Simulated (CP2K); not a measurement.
# S2O (SMILES O=S=S) at GFN1-xTB

What is the vertical ionisation energy of S2O at GFN1-xTB? 

The calculation is run with CP2K 2026.2.

7 further runs of the same task are left out: 6 that didn't finish, 1 set aside as unsound or not needed.

## Step 1: Starting point

The species is S2O (3 atoms), meant as a singlet with charge 0. SMILES: `O=S=S`. The shape is that of a PBE0-D4/def2-TZVP optimisation.

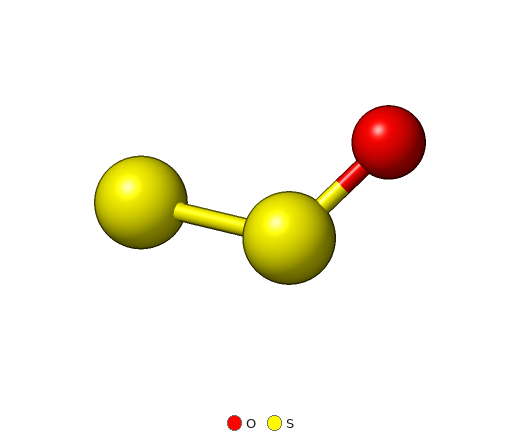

The structure, seen from a chosen angle (oxygen red, sulfur yellow).

## Step 2: The energy at GFN1-xTB

The input, molecule.inp:

```
&GLOBAL
 PROJECT molecule
 RUN_TYPE ENERGY
 PRINT_LEVEL MEDIUM
&END

&FORCE_EVAL
 METHOD Quickstep
 &DFT
  CHARGE 0
  MULTIPLICITY 1
  # Quickstep
  &QS
   METHOD XTB
   EPS_DEFAULT 1.0E-10
   &XTB
    GFN_TYPE 1
    CHECK_ATOMIC_CHARGES F
   &END
  &END
  # cluster boundary conditions
  &POISSON
   PERIODIC NONE
   POISSON_SOLVER ANALYTIC
  &END
  &SCF
   SCF_GUESS ATOMIC
   EPS_SCF 1.0E-07
   MAX_SCF 30
   &OT ON
    MINIMIZER DIIS
    PRECONDITIONER FULL_ALL
   &END
   &OUTER_SCF
    EPS_SCF 1.0E-07
    MAX_SCF 8
   &END
  &END
  &PRINT
   &MOMENTS
    PERIODIC F
    REFERENCE COM
    MAX_MOMENT 1
   &END
   &MO_CUBES
    NLUMO 5
    NHOMO -1
    WRITE_CUBE F
   &END
   &HIRSHFELD OFF
   &END
  &END
 &END
 &SUBSYS
  &CELL
   ABC [angstrom] 17.5 18.2 17.1
   PERIODIC NONE
  &END
  &COORD
   O      0.451630     1.204020     0.493170
   S      0.529120    -0.205510     0.148940
   S     -0.980740    -0.998510    -0.642110
  &END
  &TOPOLOGY
   &CENTER_COORDINATES
   &END
  &END
 &END
&END
```

The run is started by

```sh
$ OMP_NUM_THREADS=1 cp2k.psmp -i molecule.inp > molecule.out 2>&1
```

Output:

```text
CP2K| version string:                                       CP2K version 2026.2
[...]
 GLOBAL| Method name                                                        CP2K
[...]
 GLOBAL| Run type                                                         ENERGY
[...]
                             - Atoms:                                          3
[...]
                             - Spherical basis functions:                     22
[...]
 Number of electrons:                                                         18
[...]
     1 OT DIIS     0.15E+00    0.0     0.46988653       -11.5834608589 -1.16E+01
[...]
    29 OT DIIS     0.15E+00    0.0     0.00000007       -12.0110752268 -1.60E-13
  *** SCF run converged in    29 steps ***
[...]
 TB_DIPOLE| Moment [Debye]          0.18587150      -2.28422325      -0.53465775
 TB_DIPOLE| Derivative [a.u.]       0.00000000       0.00000000       0.00000000
[...]
 ENERGY| Total FORCE_EVAL ( QS ) energy [hartree]            -12.011075226807151
[...]
```

Run time: 0.83 s. Hardware: 1 thread of Arm Neoverse V1, shared host.

## Step 3: The doublet cation

The input, qs.inp:

```
&GLOBAL
   PROJECT_NAME qs
   RUN_TYPE ENERGY
   PRINT_LEVEL MEDIUM
&END GLOBAL

&FORCE_EVAL
   METHOD Quickstep
   &DFT
      CHARGE 1
      MULTIPLICITY 2
      UKS T
      &QS
         METHOD XTB
         EPS_DEFAULT 1.0E-10
         &XTB
            GFN_TYPE 1
            CHECK_ATOMIC_CHARGES F
         &END XTB
      &END QS
      &POISSON
         PERIODIC NONE
         POISSON_SOLVER ANALYTIC
      &END POISSON
      # SCF settings
      &SCF
         SCF_GUESS ATOMIC
         EPS_SCF 1.0E-07
         MAX_SCF 30
         &OT
            MINIMIZER DIIS
            PRECONDITIONER FULL_ALL
         &END OT
         &OUTER_SCF
            EPS_SCF 1.0E-07
            MAX_SCF 8
         &END OUTER_SCF
      &END SCF
      &PRINT
         &MOMENTS
            PERIODIC F
            REFERENCE COM
            MAX_MOMENT 1
         &END MOMENTS
         &MO_CUBES
            NLUMO 5
            NHOMO -1
            WRITE_CUBE F
         &END MO_CUBES
         &HIRSHFELD OFF
         &END HIRSHFELD
      &END PRINT
   &END DFT
   # structure
   &SUBSYS
      &CELL
         ABC 17.5 18.2 17.1
         PERIODIC NONE
      &END CELL
      &COORD
         O      0.451630     1.204020     0.493170
         S      0.529120    -0.205510     0.148940
         S     -0.980740    -0.998510    -0.642110
      &END COORD
      &TOPOLOGY
         &CENTER_COORDINATES
         &END CENTER_COORDINATES
      &END TOPOLOGY
   &END SUBSYS
&END FORCE_EVAL
```

The run is started by

```sh
$ OMP_NUM_THREADS=1 cp2k.psmp qs.inp > qs.out
```

Output:

```text
CP2K| version string:                                       CP2K version 2026.2
[...]
 GLOBAL| Method name                                                        CP2K
[...]
 GLOBAL| Run type                                                         ENERGY
[...]
                             - Atoms:                                          3
[...]
                             - Spherical basis functions:                     22
[...]
 Number of electrons:                                                          9
[...]
     1 OT DIIS     0.15E+00    0.0     0.23097857       -10.8455274665 -1.08E+01
[...]
     6 OT DIIS     0.15E+00    0.0     5.3502E-09       -11.3585690607 -1.09E-10
  *** SCF run converged in     6 steps ***
[...]
 TB_DIPOLE| Moment [Debye]         -0.22678424      -1.56996980      -0.50381354
 TB_DIPOLE| Derivative [a.u.]       0.00000000       0.00000000       0.00000000
[...]
 ENERGY| Total FORCE_EVAL ( QS ) energy [hartree]            -11.358569060717864
[...]
```

Run time: 0.86 s. Hardware: 1 thread of Arm Neoverse V1, shared host.

## Step 4: Outcome

Level: GFN1-xTB.

| quantity | value |
| --- | --- |
| singlet S2O: total energy | -12.01108 Eh |
| singlet S2O: dipole moment (from atomic charges alone) | 2.35 D |
| singlet S2O: HOMO energy | -12.66 eV |
| singlet S2O: dispersion energy | -2.18 kJ/mol |
| doublet cation: total energy | -11.35857 Eh |
| doublet cation: HOMO energy (highest over α and β) | -22.95 eV |
| doublet cation: dispersion energy | -2.18 kJ/mol |
| vertical ionisation energy (to the doublet cation) | 17.756 eV |

In words: Removing an electron at fixed nuclei costs 17.76 eV (409 kcal/mol). xTB total energies overstate such differences by several eV unless an empirical shift is taken off; none is applied here. The dipole (singlet S2O) comes from point charges on the atoms alone, without atomic dipoles, so it is partial.
